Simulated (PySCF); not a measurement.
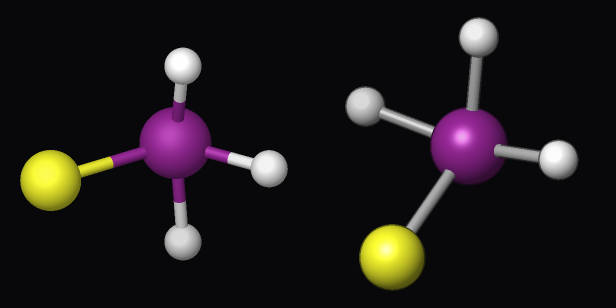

Both panels show the same species. Colours: iodine pink, sulfur yellow, hydrogen white.

Question: Count the atoms of each element.

Answer: H₃IS, 5 atoms: 3 hydrogen, 1 iodine and 1 sulfur.

Question: Give the symmetry (Schoenflies symbol).

Answer: Cs.

Question: How many atoms are distinct by symmetry?

Answer: 4: 1 I, 1 S, 2 H, 1 H.

Question: How many bonds of each kind are drawn?

Answer: 3 I–H, 1 I–S. Sticks follow a distance rule.

The parts below concern this one geometry. Atoms keep their numbers from picture to picture. The computed structure is the end point of a PBE0/def2-TZVP with core potentials optimisation.

**Shape**

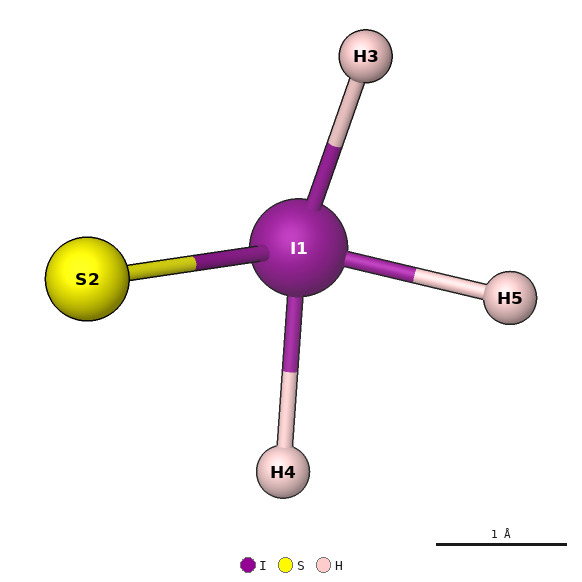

The atoms are numbered.

Question: Which bond is the longest?

Answer: I1–S2, 2.278 Å.

**Dipole moment**

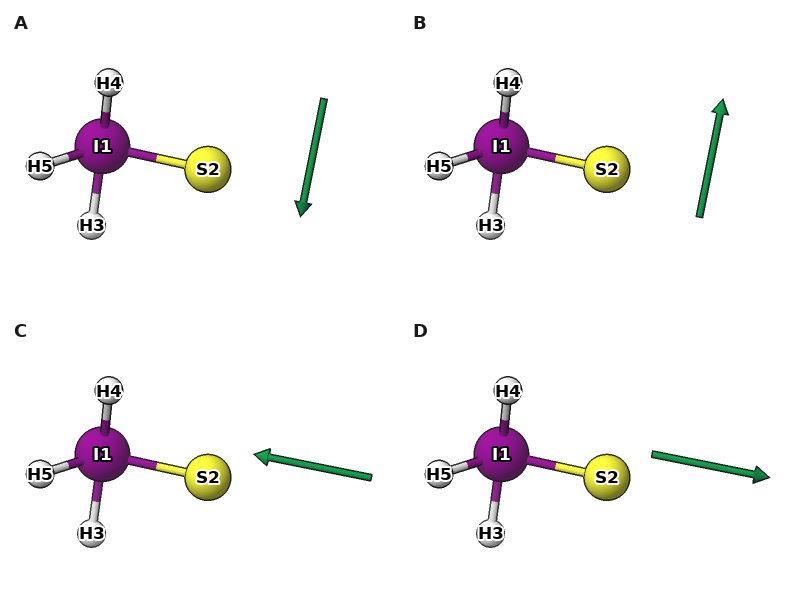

The same molecule four times, each with an arrow. Properties computed with RKS-based PBE0, I def2-TZVP with ECP28, S def2-TZVP, H def2-TZVP; scalar-relativistic core potentials; density fitting (PySCF 2.14.0).

Question: Which arrow points along the dipole moment, from the negative to the positive end?

Answer: C. The dipole moment is 4.09 D; it points from the side of S2 to the side of H5 (the outermost atoms at the two ends).

**Charges**

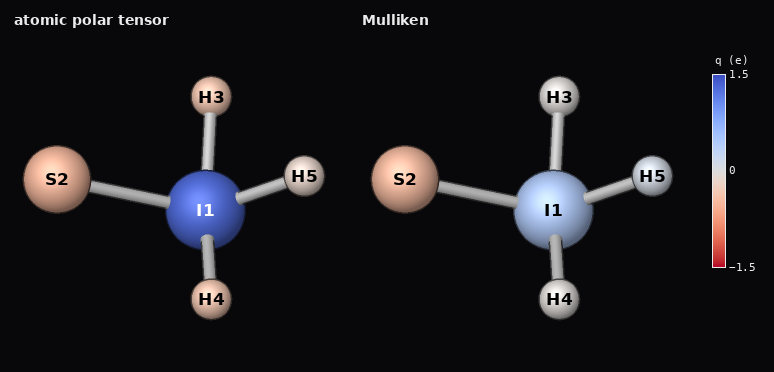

Atomic charges of one calculation by 2 schemes, on one colour scale. Computed with PBE0/def2-TZVP, core potentials on I (PySCF 2.14.0).

Question: Which scheme gives the most polar picture (largest mean size of the charges)?

Answer: The atomic polar tensor charges are the largest in size here.

Question: On which atom do the schemes disagree most?

Answer: On I1 (from 0.42 to 1.27 e).

List the charges (e), one line for each set of equivalent atoms.

```tsv
atom	atomic polar tensor	Mulliken
I1	1.27	0.42
S2	−0.47	−0.45
H3, H4	−0.34	−0.03
H5	−0.13	0.09
```

**Vibrations**

Harmonic vibrations computed with RKS-based PBE0, I def2-TZVP with ECP28, S def2-TZVP, H def2-TZVP; scalar-relativistic core potentials; density fitting (PySCF 2.14.0) at a stationary point of the same level.

Question: How many vibrational modes are there, and where do they lie?

Answer: 9 modes: 351, 433, 666, 832, 951, 1149, 1605, 1734, 1927 cm⁻¹.

**Thermal motion**

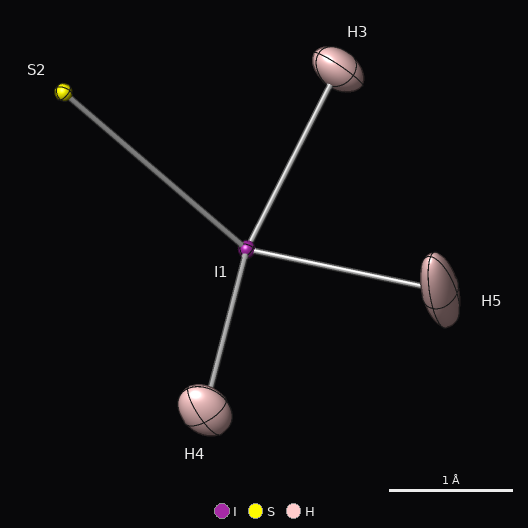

Displacement ellipsoids at the 50 % level, from the internal vibrations of the free molecule (harmonic, no overall translation or rotation; no half-axis is drawn under 0.075 Å). Vibrations computed with RKS-based PBE0, I def2-TZVP with ECP28, S def2-TZVP, H def2-TZVP; scalar-relativistic core potentials; density fitting (PySCF 2.14.0). Temperature: 600 K.

Question: Which atom moves most?

Answer: H5, with U_eq = 0.0401 Å².

Question: Does H5 move more along its bond or across it?

Answer: Across it: the root-mean-square amplitude is 0.095 Å along the bond and up to 0.312 Å across, since bending and torsion are softer than stretching.

List U_eq and the three principal root-mean-square amplitudes for each kind of atom.

```
  atom  U_eq (Å²)   rms amplitudes (Å)
    I1    0.00005  0.002, 0.003, 0.012
    S2    0.00083  0.007, 0.007, 0.049
H3, H4     0.0190  0.101, 0.132, 0.171
    H5     0.0401  0.094, 0.120, 0.312
```

Mulliken values depend strongly on the basis set and can even reverse the polarity of a bond.

The PySCF run behind this (5 atoms in its input) took 36 s (wall time) on 4 threads (processor not recorded).
